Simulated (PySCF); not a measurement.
Coordinates of C₃H₇NO₂, SMILES CC(C)[N+](=O)[O-] (Å):

```xyz
13

C     -0.9877    -0.9516    -0.0550
C     -0.2132     0.2994    -0.4215
C      1.2880     0.0905    -0.4754
N     -0.5077     1.3636     0.6103
O     -1.0226     2.3854     0.2230
O     -0.2029     1.1143     1.7538
H     -0.6609    -1.3279     0.9246
H     -2.0688    -0.7546    -0.0159
H     -0.8077    -1.7295    -0.8106
H     -0.5854     0.7370    -1.3566
H      1.5269    -0.6620    -1.2403
H      1.6582    -0.2641     0.4970
H      1.8109     1.0223    -0.7354
```

GIAO shifts, PBE0/pcSseg-1 (IEF-PCM chloroform) in PySCF, at a PBE0-D3(BJ)/def2-SVP geometry (no frequency check), against TMS for ¹H and TMS for ¹³C computed at the same level. fully decoupled, line heights follow the number of nuclei, widths are arbitrary (no quadrupolar broadening); values of one conformer, averaged over nuclei that symmetry, rotation about single bonds or inversion at nitrogen exchange, these motions taken as fast; other conformers aren't averaged in.

Q: Which ¹H signals does it give?

A: 2 signals.


```
δ (ppm)  nuclei                      atoms
   4.36       1                        H10
   1.53       6  H7, H8, H9, H11, H12, H13
```

Q: Which ¹³C signals does it give?

A: 2 signals.


| δ (ppm) | nuclei | atoms |
| --- | --- | --- |
| 83.3 | 1 | C2 |
| 23.4 | 2 | C1, C3 |

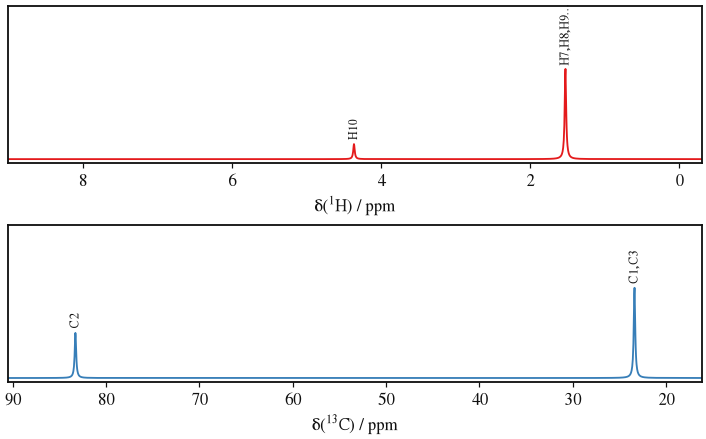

Cost: the PBE0/pcSseg-1 NMR shielding run behind this (13 atoms in its input) needed 17 s of wall time on one thread of Intel Xeon Platinum 8259CL, with a peak memory of 0.79 GiB. The host was shared with other jobs, which can slow a run.
